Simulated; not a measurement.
**NH$_{4}$···CH$_{2}$NO$_{2}$: density, localisation and related maps**

```yaml
atoms:
  - { symbol: H, position_ang: [-1.0212, 0.1386, 0.6236] }
  - { symbol: O, position_ang: [-0.3087, 1.2299, 0.1544] }
  - { symbol: C, position_ang: [0.6900, 0.7138, -0.4445] }
  - { symbol: O, position_ang: [1.5616, 1.5843, -1.0052] }
  - { symbol: N, position_ang: [0.9152, -0.5623, -0.5463] }
  - { symbol: H, position_ang: [-0.3134, -1.2290, 0.2279] }
  - { symbol: N, position_ang: [-1.2283, -0.9830, 0.7831] }
  - { symbol: H, position_ang: [1.2115, 2.4627, -0.8153] }
  - { symbol: H, position_ang: [1.7615, -0.7602, -1.0607] }
  - { symbol: H, position_ang: [-1.1985, -1.2771, 1.7502] }
  - { symbol: H, position_ang: [-2.0696, -1.3179, 0.3329] }
```

A transition-state structure; geometry: PBE0-D4/def2-TZVP.

All numbers below come from an electronic-structure code, RKS PBE0-D4/def2-TZVPP.

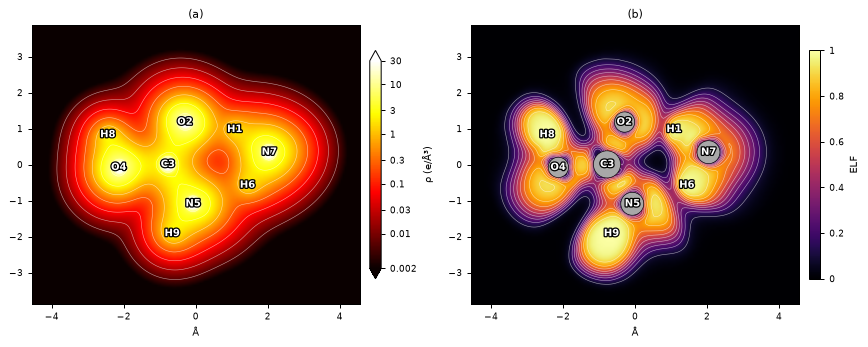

Figure 1. (a) total electron density; (b) ELF on the plane of atoms O4, C3 and N5. Grey discs cover the atomic cores in the ELF map.

What does the map show?

Answer.
- The section cuts through H, O, C and N sites.
- O2···H1 (1.39 Å): the density falls to about 0.76 e/Å³ on the way; the ELF peaks at about 0.90 between the atoms.
- C–O (1.27 Å): the density is about 2.9 e/Å³ at the midpoint; the ELF peaks at about 0.85 between the atoms; a short, strongly polar bond.
- C–N (1.30 Å): ρ at the midpoint is about 2.7 e/Å³; the ELF peaks at about 0.90 between the atoms (a covalent bond).
- O–H (0.96 Å): ρ at the midpoint is about 3.9 e/Å³; the ELF climbs to about 1 towards the hydrogen, as it does in any bond to H (an ordinary covalent bond to hydrogen).
- C–O (1.35 Å): the density is about 2.4 e/Å³ at the midpoint, with its minimum of 2 e/Å³ about 0.5 Å from C; the ELF peaks at about 0.90 between the atoms: a polar covalent bond.
- The ELF also peaks beside O4 and O2, away from the bonds: lone-pair regions.

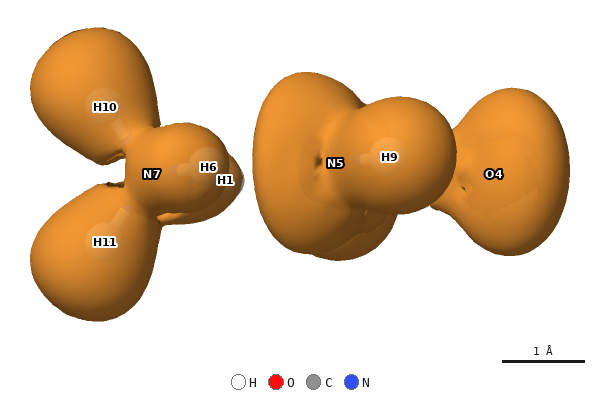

Figure 2. Isosurface of the electron localisation function at 0.75 (orange), seen from one side. Core shells and regions of very low density are left out.

What do the ELF domains correspond to?

Answer. The ELF exceeds this value in one region on O in which the atom's valence shell and bonds are merged, two joined regions spread over several atoms (H, N), in which their bonds and any lone pairs are merged and one joined region spread over several atoms (H, O), in which their bonds and any lone pairs are merged.

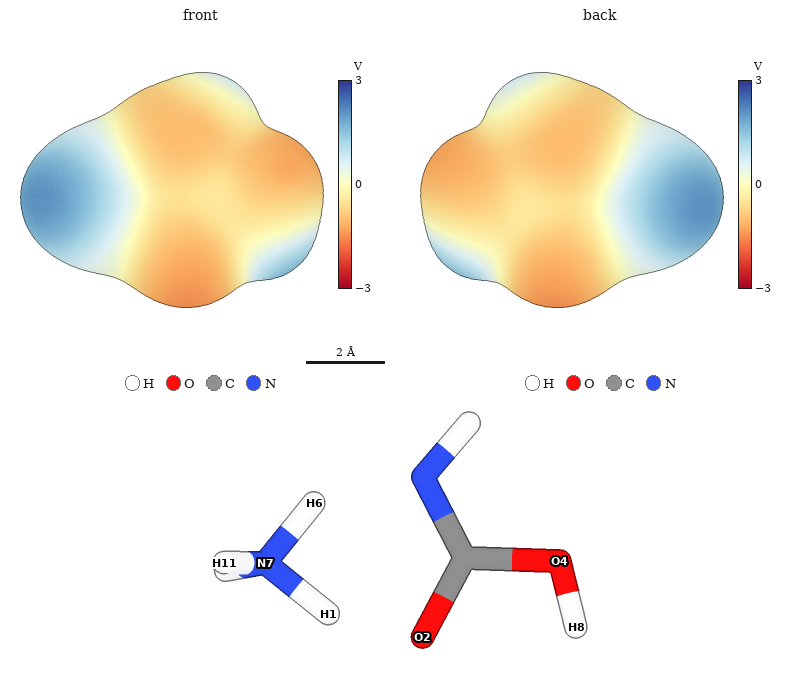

Figure 3. The electrostatic potential painted on the density surface at 0.001 e/bohr³, seen from the front and from behind; red is negative and blue positive. The bare structure is drawn below in the same view.

Which sites attract a positive test charge, and which a negative one?

Answer. A positive charge is drawn to the negative regions and a negative charge to the positive ones. The most negative region (about −1.4 V) lies over O2, the most positive (about +2.1 V) over H10 and H11. O2 is a likely acceptor of a hydrogen bond.

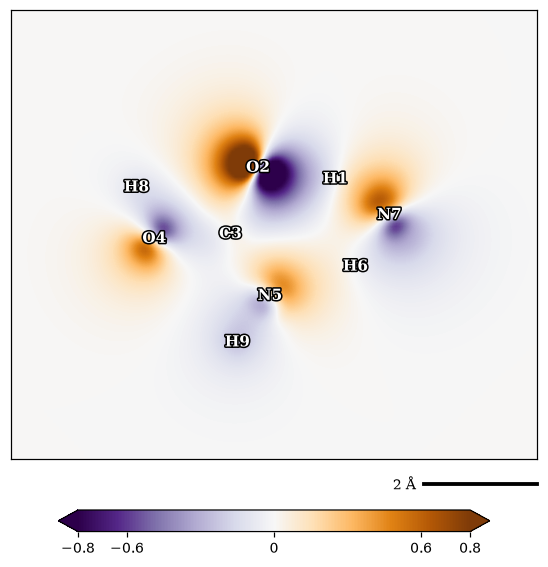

Figure 4. The HOMO−1 on the plane of atoms O4, C3 and N5 (values in Å⁻³ᐟ²; the overall sign is arbitrary).

Describe this orbital and give its energy.

Answer. It lies mainly on O2 (about 55 %), N7 (about 15 %), O4 (about 10 %) and N5 (about 5 %). Its energy is −7.74 eV.

Timing: the PBE0-D4/def2-TZVPP run behind this (11 atoms in its input) needed 2.8 s on 4 threads of Arm Neoverse V1. The command was `dft run in.yaml --threads 4 --pin off --events-out ev --progress --plain --max-ram 9574MiB`. The host was shared, so the time is rough. The program was a development build.
